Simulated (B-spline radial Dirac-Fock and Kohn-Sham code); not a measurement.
Actinium (Z = 89). Computed with a B-spline radial atomic code: a Dirac–Hartree–Slater potential of the neutral atom, no hole, surface-current nucleus.

Predict the main features of the following plot. Total internal conversion coefficients against transition energy, at the marked points and joined by straight lines (also across edges). The total sums all shells and leaves out internal pair formation.

E2 goes from 149000 at 10.8 keV to 0.00305 at 1850 keV; M1 goes from 619 at 10.8 keV to 0.00617 at 1850 keV.

The result:

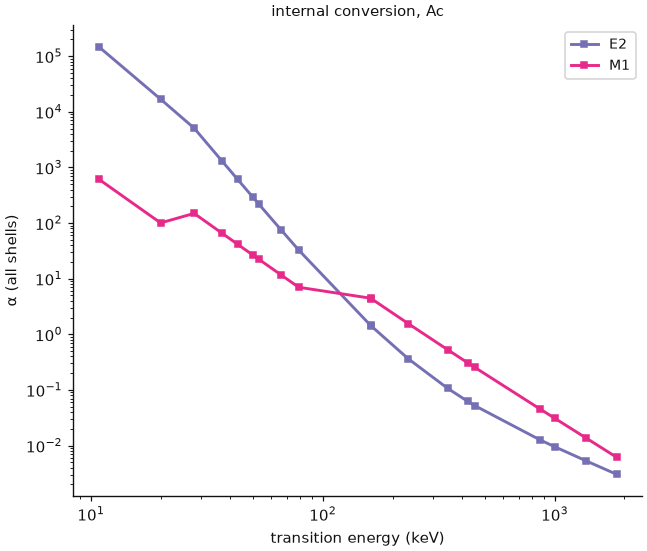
